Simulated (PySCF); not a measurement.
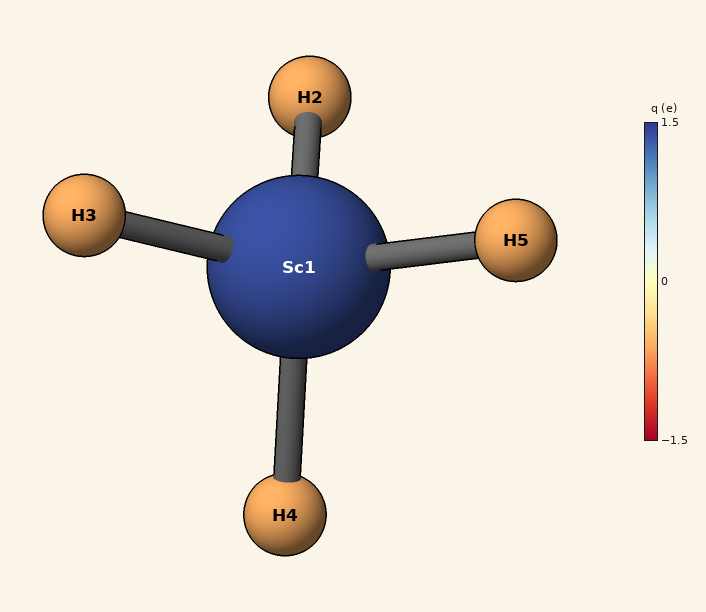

Atoms are coloured by their atomic polar tensor charges. The species has charge −1 and is a spin singlet. The geometry was computed by an optimisation with PBE0/def2-TZVPD. Level of theory: RKS-based PBE0, Sc def2-TZVPD, H def2-TZVPD; non-relativistic; density fitting (PySCF 2.14.0).

List the atomic polar tensor charges.

```tsv
atom	value (e)
Sc1	1.37
H2	−0.59
H3	−0.59
H4	−0.59
H5	−0.59
```

The search tried a few shapes and spins; others may lie lower.

Time and hardware: the PySCF run behind this (5 atoms in its input) needed 7 s (wall time) on 4 threads (processor not recorded).
